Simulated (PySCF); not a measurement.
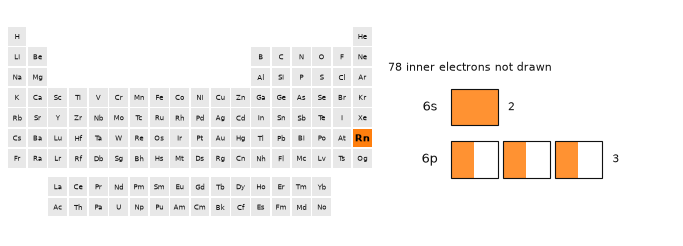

Fig. 1: Left, the place of radon in the periodic table; right, the outer shells of the nominal configuration: a box for each of the 2l + 1 orbitals, shaded by the share of the shell that is filled, with the electron count at the right.

Atomic calculation for Rn³⁺

System: Rn³⁺, configuration 1s2 2s2 2p6 3s2 3p6 3d10 4s2 4p6 4d10 4f14 5s2 5p6 5d10 6s2 6p3, multiplicity 4.
Method: unrestricted BP86, aug-cc-pVTZ-PP with ECP60, scalar-relativistic core potential (PySCF).

## Input
```python
from pyscf import gto, scf, dft, mp, cc
mol = gto.M(atom="Rn 0 0 0", charge=3, spin=3, symmetry="D2h",
            basis="aug-cc-pVTZ-PP",
            ecp="aug-cc-pVTZ-PP")
mf = dft.UKS(mol, xc="B88,P86")
mf.irrep_nelec = {'Ag': (4, 4), 'B1g': (1, 1), 'B2g': (1, 1), 'B3g': (1, 1), 'B1u': (2, 1), 'B2u': (2, 1), 'B3u': (2, 1)}
mf.kernel()
```

The script is an equivalent of what the driver set up; the driver started from orbitals of its own, so the log can be shorter than this script's would be, and it computed the properties (radii, ⟨L²⟩, response) afterwards. It held the occupations shell by shell, which the script's counts by irreducible representation don't always enforce.

Hardware: 1 CPU thread, shared host.

## Output (extracts)
```
damping factor = 0
level_shift factor = 0
DIIS = <class 'pyscf.scf.diis.CDIIS'>
diis_start_cycle = 1
diis_space = 10
diis_damp = 0
SCF conv_tol = 1e-09
SCF conv_tol_grad = None
number electrons alpha = 13  beta = 10
XC functionals = B88,P86
    A. D. Becke.,  Phys. Rev. A 38, 3098 (1988)
    J. P. Perdew.,  Phys. Rev. B 33, 8822 (1986)
cycle= 1 E= -286.635216688065  delta_E= -0.00686  |g|= 0.00807  |ddm|= 0.563
cycle= 2 E= -286.635236637318  delta_E= -1.99e-05  |g|= 0.00505  |ddm|= 0.0391
cycle= 3 E= -286.635242551484  delta_E= -5.91e-06  |g|= 0.000138  |ddm|= 0.00981
cycle= 4 E= -286.635242559221  delta_E= -7.74e-09  |g|= 2.91e-06  |ddm|= 0.000523
cycle= 5 E= -286.635242559223  delta_E= -2.39e-12  |g|= 7.44e-08  |ddm|= 1.12e-05
converged SCF energy = -286.635242559223  <S^2> = 3.7507724  2S+1 = 4.0003862
```

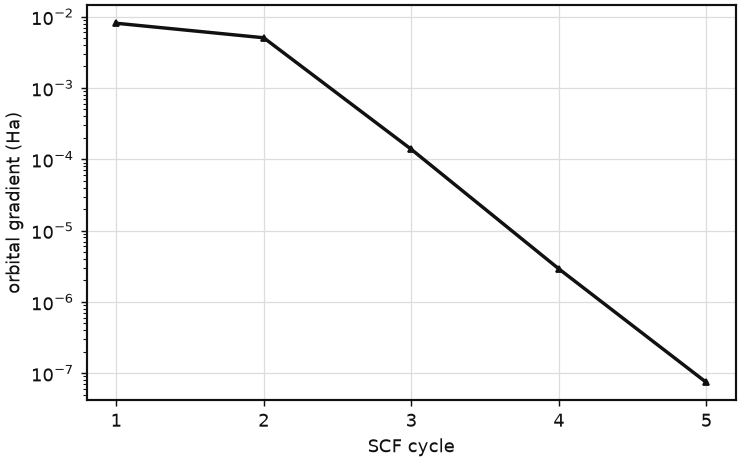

Fig. 2: Convergence: orbital gradient against the SCF cycle. The residual falls at every step. It goes from 0.0081 to 7.4×10⁻⁸ in 5 steps.

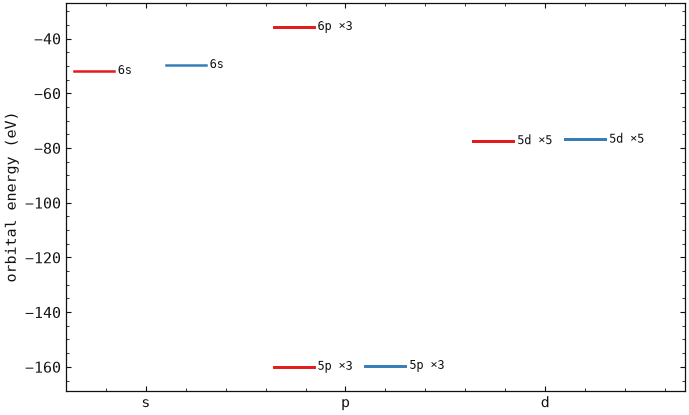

Fig. 3: Orbital energies of the mean field, from the top down to −160.0 eV, by angular momentum, α spin at the left of each column and β at the right; ×n counts the orbitals under one label. The highest filled orbital is 6p α at −35.8 eV, the lowest empty one p β at −33.3 eV.

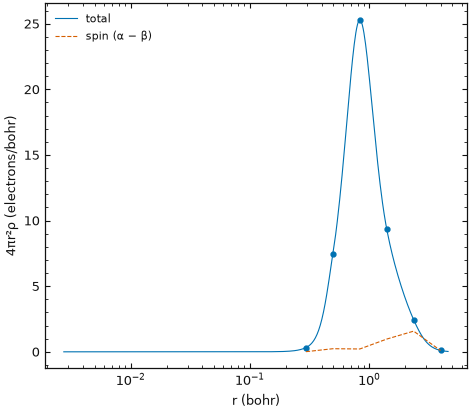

Fig. 4: Spherically averaged radial density 4πr²ρ of the mean field (valence electrons alone, under a core potential) and its spin part; markers are the stored points, which are sparse, and the line is a monotone interpolation between them. The largest stored value is 25.3 electrons/bohr at r = 0.84 bohr. Root-mean-square radii of the shells: 5s 0.825, 5p 0.929, 5d 1.15, 6s 1.87, 6p 2.27 bohr.

## Summary

- outcome: converged
- total energy (valence electrons, under a core potential): −286.635243 hartree
- ⟨S²⟩: 3.751
- static polarisability: 11.1 bohr³
- C₆ of the like pair: 76.0 hartree bohr⁶
- SCF iterations: 5
- CPU time: 4 s (integrals apart)
